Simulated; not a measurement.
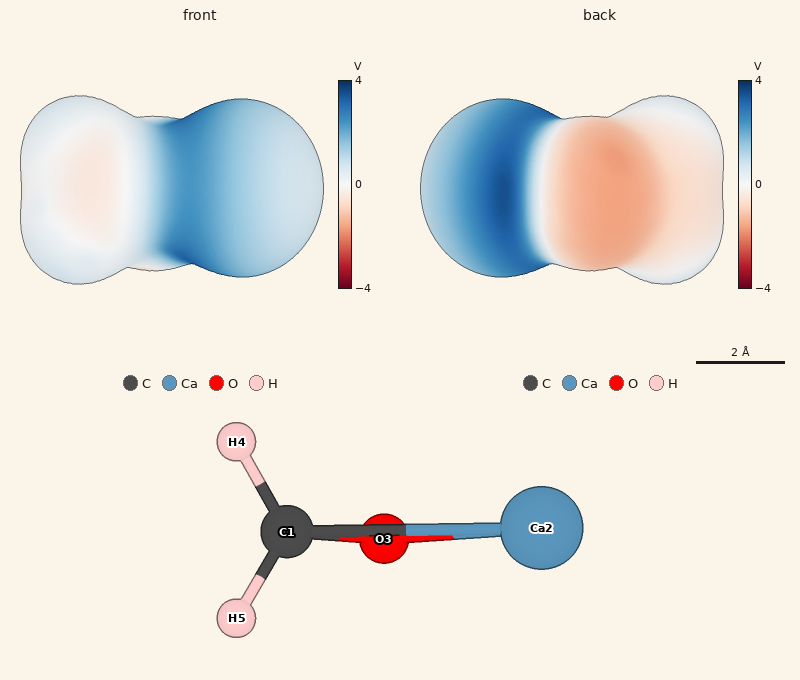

CH2CaO (triplet). The molecular electrostatic potential painted on the density surface at 0.002 e/bohr³, seen from the front and from behind; the colour scale runs from red (negative) to blue (positive). The bare structure is drawn below in the same view.

Geometry: B3LYP-D4/def2-TZVP.

Computed with isolated molecule in a Gaussian basis; Kohn-Sham density functional theory, functional PBE0.

The calculation's input:

```
crystal:
  periodic: [false, false, false]
  atoms:
    - {symbol: C, position_ang: [-0.246208, 0.309896, 0.521916]}
    - {symbol: Ca, position_ang: [1.808173, -0.728906, -0.916924]}
    - {symbol: O, position_ang: [0.340730, 0.722315, -0.587033]}
    - {symbol: H, position_ang: [0.004876, 0.790570, 1.468829]}
    - {symbol: H, position_ang: [-1.206452, -0.204435, 0.457662]}
basis:
  gaussian:
    orbitals: def2-TZVPD
magnetization:
  spin_polarized: true
  initial_magnetization: 2
hamiltonian:
  xc: pbe0
output: {forces: true, orbitals: {seedname: orbitals}}
```

Command:

```sh
dft run input.yaml --threads 2 --pin off --max-ram 4350MiB --events-out events.jsonl --progress --plain --runs-dir runs
```

Describe the electrostatic potential map.

Answer. The most negative region (about −1.6 V) lies over O3, the most positive (about +3.4 V) over Ca2. O3 is a likely acceptor of a hydrogen bond.

How polar is the molecule by this calculation?

Answer. Its dipole moment is 1.55 D.

Run time: the run behind this (5 atoms in its input) took 3.9 s of wall time on 2 threads of Arm Neoverse V1. The host was shared, so the time is rough. The program was a development build.
